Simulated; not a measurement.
**Geometry relaxation of MoTe2 (part 1 of 2)**

System: MoTe2 (Pmn2₁, 12 atoms in the cell).
Method: DFT PBE+D3(BJ), scalar-relativistic, plane waves, PAW, no spin polarisation.

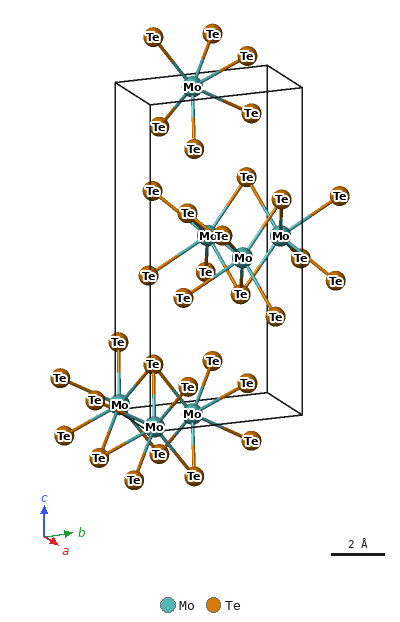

**Figure 1.** The input geometry (ball-and-stick view of the cell of the calculation, seen slightly off an axis; bonded neighbours outside the cell are drawn too).

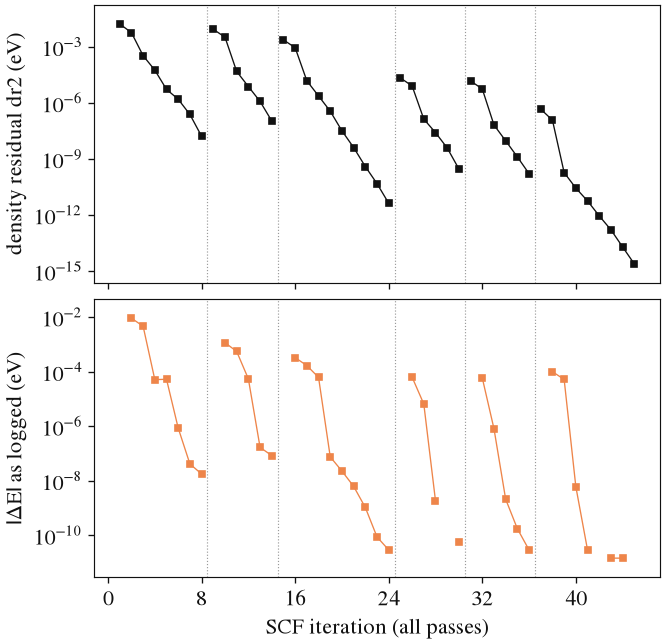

**Figure 2.** Convergence of the self-consistent field: density residual dr2 and size of the energy change against the SCF iteration. The dotted lines part the SCF passes of the relaxation: geometry steps, rejected trials and re-solves on a re-selected basis. The 6 passes take 6 to 10 iterations each, 45 in all.

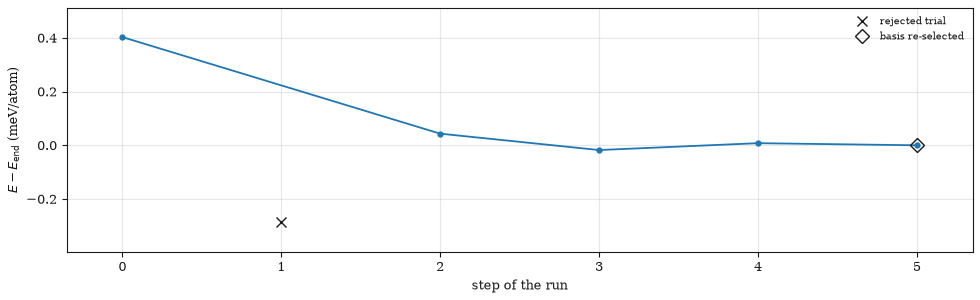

**Figure 3.** Progress of the relaxation, step by step (the first geometry is step 0 here and step 1 in the log).

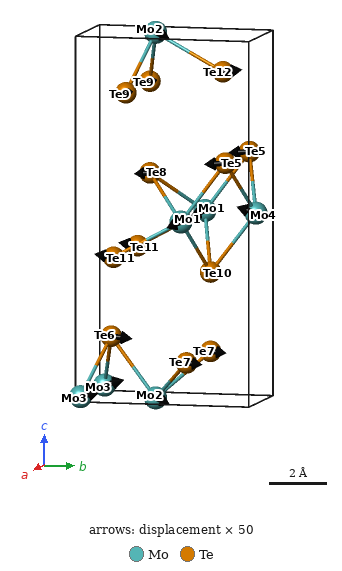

**Figure 4.** The starting structure with the displacements as black arrows, magnified 50 times (ball-and-stick view of the cell of the calculation, seen slightly off an axis). The largest moves relative to the cell, 0.016 Å, are those of Te5 and Te6. Largest moves by element: Te 0.016 Å, Mo 0.015 Å. Cell: a 3.449 → 3.451 Å (+0.1 %), b 6.318 → 6.313 Å (−0.1 %), c 13.005 → 13.023 Å (+0.1 %). Volume +0.1 %. Distances before and after: Mo1–Te8 2.766 → 2.770 Å. The space group stays Pmn2_1 (No. 31). Over 4 geometry steps the energy falls by 0.4 meV per atom. With the target pressure of 1.5 GPa, the enthalpy E + pV changes by −0.1 meV per atom. Largest force component: 0.053 eV/Å at the start, 0.0011 eV/Å at the end. The pressure goes from 1.57 to 1.50 GPa. The line search rejected the trial step at point 1 (counted from 0) and went back. A last SCF at the same geometry on a re-selected plane-wave basis shifts the energy by next to nothing (0.0 meV per atom). (Atoms are counted from 1 in the order of the input.)

These pictures come from the run below.

## The input
```yaml
crystal:
  lattice:
    - [3.4485037754, 0.0, 0.0]
    - [0.0, 6.3184402902, 0.0]
    - [0.0, 0.0, 13.004877825]
  atoms:
    - { symbol: Mo, position: [0.0, 0.6076400891, 0.5007370574] }
    - { symbol: Mo, position: [0.5, 0.3923599109, 0.0007370574] }
    - { symbol: Mo, position: [0.0, 0.0285082822, 0.0145232718] }
    - { symbol: Mo, position: [0.5, 0.9714917178, 0.5145232718] }
    - { symbol: Te, position: [0.0, 0.8638172154, 0.6655792809] }
    - { symbol: Te, position: [0.5, 0.1361827846, 0.1655792809] }
    - { symbol: Te, position: [0.0, 0.6395628319, 0.1158237842] }
    - { symbol: Te, position: [0.5, 0.3604371681, 0.6158237842] }
    - { symbol: Te, position: [0.0, 0.2902934002, 0.8497970428] }
    - { symbol: Te, position: [0.5, 0.7097065998, 0.3497970428] }
    - { symbol: Te, position: [0.0, 0.2193107826, 0.3987395628] }
    - { symbol: Te, position: [0.5, 0.7806892174, 0.8987395628] }
basis:
  ecutwfc: 420
kpoints:
  mp_grid: { grid: [10, 6, 4] }
hamiltonian:
  xc: pbe
  dispersion: d3bj
scf:
  occupations: { method: fermi_dirac, width: 0.1 }
output:
  forces: true
  stress: true
  eigenvalues: true
relax:
  adjacent_minimum: "off"
  f_tol: 0.002
  max_steps: 60
  cell: { stress_tol: 0.02, p_target: 1.5 }
```

Launched with:
```bash
dft run input.yaml --threads 8 --pin off --max-ram 22528MiB --backend cpu --events-out ev --progress --plain --runs-dir out
```

## What the program printed
```
Engine: dft, x86_64-unknown-linux-gnu
Pseudopotentials: kind: paw
Pseudopotential: Mo, paw, valence charge 14, recommended cutoff 420 eV (normal), Mo.paw
Pseudopotential: Te, paw, valence charge 16, recommended cutoff 420 eV (normal), Te.paw
Functional definition: PBE
  parameter kappa = 0.804
  parameter beta = 0.06672455060314922
  exchange = pbe_x(kappa = kappa, mu = beta*pi^2/3)
  correlation = pbe_c(beta = beta)
Crystal: 12 atoms, lattice volume = 283.365 Å³
Basis set: ecut = 420 eV, 5533 PW (Γ), exchange–correlation on 48×90×180 points (8 copies of the dense FFT grid, shifted against one another)
Bands: 111, of which v1, the nominal top of the filled ones, is band 92 counted from 1 (91 counted from 0)
Symmetry: 4 space group operations
Space group: Pmn21 (ITA 31), of the structure as read, at distance tolerance 6.6e-5 Å
k-points: 72 of 240 (time reversal used)
Non-local potential: Mo, projectors of the file, l = 0: 3, l = 1: 2, l = 2: 2, l = 3: 1
Non-local potential: Te, projectors of the file, l = 0: 2, l = 1: 2, l = 2: 2, l = 3: 2
PAW form: soft (Blöchl's): semilocal exchange-correlation on the pseudo side does not see the compensation charge
PAW one-centre angular grid: Mo, 590 points (default); XC on 64 Gauss nodes
PAW one-centre angular grid: Te, 590 points (default); XC on 64 Gauss nodes
Initial density: superposition of atomic densities (neutral atoms: chi_scale 0, normalization atom), corrected by the library's trained network
Initial wavefunctions: pseudopotential atomic-orbital guess
Functional: x = pbe(κ = 0.804, μ = 0.2195149727645171), c = pbe(β = 0.06672455060314922)
SCF iter   1: F=—  HF=-75673.046586 eV  |F-HF|=—  |Δ(HF+E_count)|=         —  Δρ=3.94e-3  dr2=1.66e-2  ethr=1.77e-3  ⟨swp⟩=6.7  Hψ=30109  notcnv=0  defer=23
preconditioner: auto → Kerker (q_TF=auto, 2.539 Å⁻¹)  [metal: Δε(μ)=0.017 eV  Ē_g=7.405 eV  σ=0.100 eV  W_gap=0.04  n_scr=84 (ndim 8)  ℏωp=18.7 eV  f_vac=0.005  D(μ)=4.37/eV (n_scr^D=16)]
SCF iter   2: F=—  HF=-75673.055725 eV  |F-HF|=—  |Δ(HF+E_count)|=   9.14e-3  Δρ=2.32e-3  dr2=5.75e-3  ethr=9.04e-6  ⟨swp⟩=2.0  Hψ=11831  notcnv=0  defer=31
SCF iter   3: F=—  HF=-75673.060343 eV  |F-HF|=—  |Δ(HF+E_count)|=   4.62e-3  Δρ=2.86e-4  dr2=3.34e-4  ethr=3.12e-6  ⟨swp⟩=2.0  Hψ=9835  notcnv=0  defer=31
SCF iter   4: F=—  HF=-75673.060394 eV  |F-HF|=—  |Δ(HF+E_count)|=   5.11e-5  Δρ=1.14e-4  dr2=5.64e-5  ethr=1.81e-7  ⟨swp⟩=2.2  Hψ=10154  notcnv=0  defer=31
SCF iter   5: F=—  HF=-75673.060341 eV  |F-HF|=—  |Δ(HF+E_count)|=   5.26e-5  Δρ=2.73e-5  dr2=5.27e-6  ethr=3.07e-8  ⟨swp⟩=2.0  Hψ=10298  notcnv=0  defer=31
SCF iter   6: F=—  HF=-75673.060342 eV  |F-HF|=—  |Δ(HF+E_count)|=   8.55e-7  Δρ=1.18e-5  dr2=1.56e-6  ethr=2.87e-9  ⟨swp⟩=2.0  Hψ=10365  notcnv=0  defer=31
SCF iter   7: F=—  HF=-75673.060342 eV  |F-HF|=—  |Δ(HF+E_count)|=   4.15e-8  Δρ=4.41e-6  dr2=2.39e-7  ethr=8.47e-10  ⟨swp⟩=2.0  Hψ=9735  notcnv=0  defer=31
SCF iter   8: F=-75673.060342 eV  HF=-75673.060342 eV  |F-HF|=1.02e-8  |Δ(HF+E_count)|=   1.77e-8  Δρ=1.22e-6  dr2=1.63e-8  ethr=5.43e-11  ⟨swp⟩=10.2  Hψ=30807  notcnv=0
SCF 1 converged in 8 iterations: F = -75673.060342 eV  dr2 = 1.63e-8
  greatest PAW one-centre occupation: 0.998 electrons in one spin orbital (limit 2), on the Mo atom at site 1 (counted from 0), in its partial waves of l = 0
relax step   1: F+E_penalty+E_count = -75673.06034190 eV  Δ(F+E_penalty+E_count) = +0.000e0 eV  max|allowed force component| = 5.291e-2 eV/Å  Δτ_max = 0.0000 Å  P = +1.572 GPa  Ω = 283.365 Å³  (8 SCF iters, dr2 threshold 1.00e-7 eV, accepted)
Crystal: 12 atoms, lattice volume = 284.530 Å³
Basis set: ecut = 420 eV, 5557 PW (Γ), exchange–correlation on 48×90×180 points (8 copies of the dense FFT grid, shifted against one another)
Initial density: handed on by an earlier stage of this run
Initial wavefunctions: those handed on with the density
iter 1 solved again at ethr=4.38e-6 eV; its pass at ethr=3.10e-3 eV (dr2=8.07e-3 eV) is discarded
SCF iter   1: F=—  HF=-75673.070373 eV  |F-HF|=—  |Δ(HF+E_count)|=         —  Δρ=2.04e-3  dr2=8.61e-3  ethr=4.38e-6  ⟨swp⟩=3.1  Hψ=37331  notcnv=0
preconditioner: auto → Kerker (q_TF=auto, 2.537 Å⁻¹)  [metal: Δε(μ)=0.011 eV  Ē_g=7.392 eV  σ=0.100 eV  W_gap=0.03  n_scr=84 (ndim 8)  ℏωp=18.7 eV  f_vac=0.007  D(μ)=4.29/eV (n_scr^D=16)]
SCF iter   2: F=—  HF=-75673.069215 eV  |F-HF|=—  |Δ(HF+E_count)|=   1.16e-3  Δρ=1.23e-3  dr2=3.27e-3  ethr=4.38e-6  ⟨swp⟩=1.0  Hψ=7992  notcnv=0
SCF iter   3: F=—  HF=-75673.068664 eV  |F-HF|=—  |Δ(HF+E_count)|=   5.51e-4  Δρ=1.30e-4  dr2=4.77e-5  ethr=1.78e-6  ⟨swp⟩=2.0  Hψ=11460  notcnv=0
SCF iter   4: F=—  HF=-75673.068610 eV  |F-HF|=—  |Δ(HF+E_count)|=   5.43e-5  Δρ=3.39e-5  dr2=7.46e-6  ethr=2.59e-8  ⟨swp⟩=2.0  Hψ=11395  notcnv=0
SCF iter   5: F=—  HF=-75673.068610 eV  |F-HF|=—  |Δ(HF+E_count)|=   1.68e-7  Δρ=1.26e-5  dr2=1.19e-6  ethr=4.06e-9  ⟨swp⟩=2.1  Hψ=10120  notcnv=0
SCF iter   6: F=-75673.068610 eV  HF=-75673.068610 eV  |F-HF|=1.78e-8  |Δ(HF+E_count)|=   8.38e-8  Δρ=4.25e-6  dr2=1.07e-7  ethr=9.51e-11  ⟨swp⟩=4.6  Hψ=33567  notcnv=0
SCF 2 converged in 6 iterations: F = -75673.068610 eV  dr2 = 1.07e-7
relax step   2: F+E_penalty+E_count = -75673.06861003 eV  Δ(F+E_penalty+E_count) = -8.268e-3 eV  max|allowed force component| = 1.009e-1 eV/Å  Δτ_max = 0.0305 Å  P = +1.383 GPa  Ω = 284.530 Å³  energy of the carried Pulay correction = -2.490e-4 eV  (6 SCF iters, dr2 threshold 1.75e-7 eV, rejected (line search))
Crystal: 12 atoms, lattice volume = 283.740 Å³
Basis set: ecut = 420 eV, 5541 PW (Γ), exchange–correlation on 48×90×180 points (8 copies of the dense FFT grid, shifted against one another)
iter 1 solved again at ethr=1.14e-6 eV; its pass at ethr=3.10e-3 eV (dr2=2.10e-3 eV) is discarded
SCF iter   1: F=—  HF=-75673.065214 eV  |F-HF|=—  |Δ(HF+E_count)|=         —  Δρ=1.04e-3  dr2=2.34e-3  ethr=1.14e-6  ⟨swp⟩=3.5  Hψ=37510  notcnv=0
preconditioner: auto → Kerker (q_TF=auto, 2.538 Å⁻¹)  [metal: Δε(μ)=0.008 eV  Ē_g=7.399 eV  σ=0.100 eV  W_gap=0.02  n_scr=84 (ndim 8)  ℏωp=18.7 eV  f_vac=0.006  D(μ)=4.35/eV (n_scr^D=16)]
SCF iter   2: F=—  HF=-75673.064885 eV  |F-HF|=—  |Δ(HF+E_count)|=   3.28e-4  Δρ=6.33e-4  dr2=8.94e-4  ethr=1.14e-6  ⟨swp⟩=1.0  Hψ=7992  notcnv=0
SCF iter   3: F=—  HF=-75673.064718 eV  |F-HF|=—  |Δ(HF+E_count)|=   1.67e-4  Δρ=6.76e-5  dr2=1.51e-5  ethr=4.86e-7  ⟨swp⟩=2.1  Hψ=11375  notcnv=0
SCF iter   4: F=—  HF=-75673.064657 eV  |F-HF|=—  |Δ(HF+E_count)|=   6.17e-5  Δρ=1.86e-5  dr2=2.34e-6  ethr=8.19e-9  ⟨swp⟩=2.0  Hψ=10354  notcnv=0
SCF iter   5: F=—  HF=-75673.064657 eV  |F-HF|=—  |Δ(HF+E_count)|=   7.52e-8  Δρ=6.75e-6  dr2=3.57e-7  ethr=1.27e-9  ⟨swp⟩=2.0  Hψ=9974  notcnv=0
SCF iter   6: F=—  HF=-75673.064657 eV  |F-HF|=—  |Δ(HF+E_count)|=   2.27e-8  Δρ=2.48e-6  dr2=3.18e-8  ethr=1.94e-10  ⟨swp⟩=2.0  Hψ=10388  notcnv=0
SCF iter   7: F=—  HF=-75673.064657 eV  |F-HF|=—  |Δ(HF+E_count)|=   6.26e-9  Δρ=8.40e-7  dr2=4.08e-9  ethr=1.73e-11  ⟨swp⟩=2.0  Hψ=12018  notcnv=0
SCF iter   8: F=—  HF=-75673.064657 eV  |F-HF|=—  |Δ(HF+E_count)|=   1.05e-9  Δρ=2.59e-7  dr2=3.91e-10  ethr=2.22e-12  ⟨swp⟩=2.0  Hψ=10639  notcnv=0
SCF iter   9: F=—  HF=-75673.064657 eV  |F-HF|=—  |Δ(HF+E_count)|=  8.73e-11  Δρ=8.11e-8  dr2=4.74e-11  ethr=1.00e-12  ⟨swp⟩=1.0  Hψ=7995  notcnv=0
SCF iter  10: F=-75673.064657 eV  HF=-75673.064657 eV  |F-HF|=1.46e-11  |Δ(HF+E_count)|=  2.91e-11  Δρ=2.75e-8  dr2=4.23e-12  ethr=1.00e-12  ⟨swp⟩=6.7  Hψ=34942  notcnv=0
SCF 3 converged in 10 iterations: F = -75673.064657 eV  dr2 = 4.23e-12
relax step   3: F+E_penalty+E_count = -75673.06465675 eV  Δ(F+E_penalty+E_count) = -4.315e-3 eV  max|allowed force component| = 4.762e-3 eV/Å  Δτ_max = 0.0148 Å  P = +1.517 GPa  Ω = 283.740 Å³  energy of the carried Pulay correction = -8.023e-5 eV  (10 SCF iters, accepted)
Crystal: 12 atoms, lattice volume = 283.819 Å³
iter 1 solved again at ethr=1.07e-8 eV; its pass at ethr=3.10e-3 eV (dr2=1.97e-5 eV) is discarded
SCF iter   1: F=—  HF=-75673.065446 eV  |F-HF|=—  |Δ(HF+E_count)|=         —  Δρ=1.00e-4  dr2=2.15e-5  ethr=1.07e-8  ⟨swp⟩=3.0  Hψ=34115  notcnv=0
preconditioner: auto → Kerker (q_TF=auto, 2.538 Å⁻¹)  [metal: Δε(μ)=0.015 eV  Ē_g=7.398 eV  σ=0.100 eV  W_gap=0.04  n_scr=84 (ndim 8)  ℏωp=18.7 eV  f_vac=0.006  D(μ)=4.35/eV (n_scr^D=16)]
SCF iter   2: F=—  HF=-75673.065383 eV  |F-HF|=—  |Δ(HF+E_count)|=   6.28e-5  Δρ=6.01e-5  dr2=8.01e-6  ethr=1.07e-8  ⟨swp⟩=1.0  Hψ=7992  notcnv=0
SCF iter   3: F=—  HF=-75673.065389 eV  |F-HF|=—  |Δ(HF+E_count)|=   6.52e-6  Δρ=5.88e-6  dr2=1.35e-7  ethr=4.35e-9  ⟨swp⟩=2.0  Hψ=11047  notcnv=0
SCF iter   4: F=—  HF=-75673.065389 eV  |F-HF|=—  |Δ(HF+E_count)|=   1.85e-9  Δρ=1.84e-6  dr2=2.56e-8  ethr=7.34e-11  ⟨swp⟩=2.1  Hψ=10819  notcnv=0
SCF iter   5: F=—  HF=-75673.065389 eV  |F-HF|=—  |Δ(HF+E_count)|=    0.00e0  Δρ=6.60e-7  dr2=3.86e-9  ethr=1.39e-11  ⟨swp⟩=2.0  Hψ=9945  notcnv=0
SCF iter   6: F=-75673.065389 eV  HF=-75673.065389 eV  |F-HF|=4.37e-11  |Δ(HF+E_count)|=  5.82e-11  Δρ=2.29e-7  dr2=2.91e-10  ethr=1.00e-12  ⟨swp⟩=5.1  Hψ=27152  notcnv=0
SCF 4 converged in 6 iterations: F = -75673.065389 eV  dr2 = 2.91e-10
relax step   4: F+E_penalty+E_count = -75673.06538936 eV  Δ(F+E_penalty+E_count) = -7.326e-4 eV  max|allowed force component| = 2.231e-3 eV/Å  Δτ_max = 0.0013 Å  P = +1.495 GPa  Ω = 283.819 Å³  energy of the carried Pulay correction = -9.706e-5 eV  (6 SCF iters, dr2 threshold 1.58e-9 eV, accepted)
Crystal: 12 atoms, lattice volume = 283.785 Å³
iter 1 solved again at ethr=7.62e-9 eV; its pass at ethr=3.10e-3 eV (dr2=1.40e-5 eV) is discarded
SCF iter   1: F=—  HF=-75673.065142 eV  |F-HF|=—  |Δ(HF+E_count)|=         —  Δρ=8.21e-5  dr2=1.49e-5  ethr=7.62e-9  ⟨swp⟩=2.5  Hψ=27955  notcnv=0
SCF iter   2: F=—  HF=-75673.065083 eV  |F-HF|=—  |Δ(HF+E_count)|=   5.88e-5  Δρ=4.92e-5  dr2=5.53e-6  ethr=7.62e-9  ⟨swp⟩=1.0  Hψ=7992  notcnv=0
SCF iter   3: F=—  HF=-75673.065082 eV  |F-HF|=—  |Δ(HF+E_count)|=   8.10e-7  Δρ=4.78e-6  dr2=6.55e-8  ethr=3.01e-9  ⟨swp⟩=2.1  Hψ=11372  notcnv=0
SCF iter   4: F=—  HF=-75673.065082 eV  |F-HF|=—  |Δ(HF+E_count)|=   2.11e-9  Δρ=1.23e-6  dr2=9.31e-9  ethr=3.56e-11  ⟨swp⟩=2.2  Hψ=12694  notcnv=0
SCF iter   5: F=—  HF=-75673.065082 eV  |F-HF|=—  |Δ(HF+E_count)|=  1.75e-10  Δρ=4.41e-7  dr2=1.28e-9  ethr=5.06e-12  ⟨swp⟩=2.7  Hψ=14918  notcnv=0
SCF iter   6: F=-75673.065082 eV  HF=-75673.065082 eV  |F-HF|=2.91e-11  |Δ(HF+E_count)|=  2.91e-11  Δρ=1.58e-7  dr2=1.62e-10  ethr=1.00e-12  ⟨swp⟩=5.9  Hψ=27899  notcnv=0
SCF 5 converged in 6 iterations: F = -75673.065082 eV  dr2 = 1.62e-10
relax step   5: F+E_penalty+E_count = -75673.06508214 eV  Δ(F+E_penalty+E_count) = +3.072e-4 eV  max|allowed force component| = 1.116e-3 eV/Å  Δτ_max = 0.0010 Å  P = +1.503 GPa  Ω = 283.785 Å³  energy of the carried Pulay correction = -8.982e-5 eV  (6 SCF iters, dr2 threshold 3.11e-10 eV, accepted)
Initial wavefunctions: pseudopotential atomic-orbital guess (no wavefunctions were taken with the density)
iter 1 solved again at ethr=2.45e-7 eV; its pass at ethr=3.10e-3 eV (dr2=4.51e-4 eV) is discarded
SCF iter   1: F=—  HF=-75673.065026 eV  |F-HF|=—  |Δ(HF+E_count)|=         —  Δρ=8.84e-5  dr2=4.60e-7  ethr=2.45e-7  ⟨swp⟩=4.0  Hψ=50069  notcnv=0
SCF iter   2: F=—  HF=-75673.065125 eV  |F-HF|=—  |Δ(HF+E_count)|=   9.97e-5  Δρ=4.48e-5  dr2=1.18e-7  ethr=2.50e-10  ⟨swp⟩=2.7  Hψ=14938  notcnv=0
SCF iter   3: F=—  HF=-75673.065177 eV  |F-HF|=—  |Δ(HF+E_count)|=   5.19e-5  Δρ=5.79e-7  dr2=1.86e-10  ethr=6.43e-11  ⟨swp⟩=1.2  Hψ=8015  notcnv=0
SCF iter   4: F=—  HF=-75673.065177 eV  |F-HF|=—  |Δ(HF+E_count)|=   6.07e-9  Δρ=1.20e-7  dr2=2.75e-11  ethr=1.00e-12  ⟨swp⟩=2.5  Hψ=12669  notcnv=0
iter 5 did not close the SCF: its close was put off for the readings that it lacked (scf_convergence_deferred on its scf_iter line)
SCF iter   5: F=-75673.065177 eV  HF=-75673.065177 eV  |F-HF|=1.46e-11  |Δ(HF+E_count)|=  2.91e-11  Δρ=3.11e-8  dr2=5.65e-12  ethr=1.00e-12  ⟨swp⟩=1.0  Hψ=7992  notcnv=0
iter 6 did not close the SCF: its close was put off for the readings that it lacked (scf_convergence_deferred on its scf_iter line)
SCF iter   6: F=-75673.065177 eV  HF=-75673.065177 eV  |F-HF|=1.46e-11  |Δ(HF+E_count)|=    0.00e0  Δρ=1.24e-8  dr2=8.96e-13  ethr=1.00e-12  ⟨swp⟩=1.0  Hψ=7992  notcnv=0
iter 7 did not close the SCF: its close was put off for the readings that it lacked (scf_convergence_deferred on its scf_iter line)
SCF iter   7: F=-75673.065177 eV  HF=-75673.065177 eV  |F-HF|=0.00e0  |Δ(HF+E_count)|=  1.46e-11  Δρ=6.86e-9  dr2=1.61e-13  ethr=1.00e-12  ⟨swp⟩=1.0  Hψ=7992  notcnv=0
iter 8 did not close the SCF: its close was put off for the readings that it lacked (scf_convergence_deferred on its scf_iter line)
SCF iter   8: F=-75673.065177 eV  HF=-75673.065177 eV  |F-HF|=0.00e0  |Δ(HF+E_count)|=  1.46e-11  Δρ=1.96e-9  dr2=1.95e-14  ethr=1.00e-12  ⟨swp⟩=1.0  Hψ=7992  notcnv=0
SCF iter   9: F=-75673.065177 eV  HF=-75673.065177 eV  |F-HF|=0.00e0  |Δ(HF+E_count)|=    0.00e0  Δρ=6.44e-10  dr2=2.40e-15  ethr=1.00e-12  ⟨swp⟩=3.3  Hψ=23527  notcnv=0
SCF 6 converged in 9 iterations: F = -75673.065177 eV  dr2 = 2.40e-15
```

The PBE+D3(BJ) cell relaxation behind this (12 atoms in its input) took 1.7 min on 8 threads of Intel Xeon 6975P-C (Granite Rapids), with a peak memory of 2.7 GiB. The host was shared, and the program was a development build.
